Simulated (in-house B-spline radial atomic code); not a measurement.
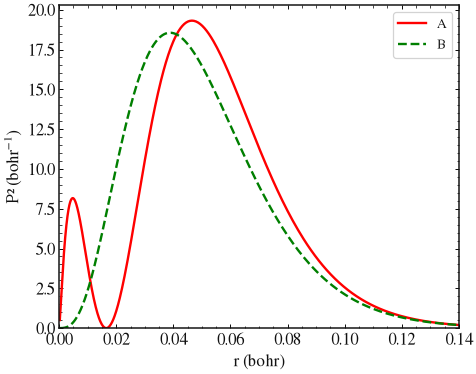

System: Np⁸⁶⁺ (Z = 93, 7 electrons), configuration [He] 2s2 2p3 (high spin). The calculation used an in-house B-spline radial code at this level: scalar-relativistic (spin-free one-electron X2C) TPSSh, spin-polarised, spherical density, exact exchange averaged over the configuration, Fermi nucleus, basis-set limit. Radial functions and radii carry no picture-change correction.

The plot shows the radial probability densities P² of 2p up and 2s up.

Q: Which curve belongs to which orbital?

Answer: A is 2s up; B is 2p up. 2p up: outer maximum at 0.0388 bohr, ⟨r⟩ = 0.0500 bohr, 0 nodes, eigenvalue −28.34 keV; 2s up: outer maximum at 0.0465 bohr, ⟨r⟩ = 0.0539 bohr, 1 node, eigenvalue −31.90 keV.

Cost: the calculation behind this took 0.33 s of wall time on one thread (processor not recorded).
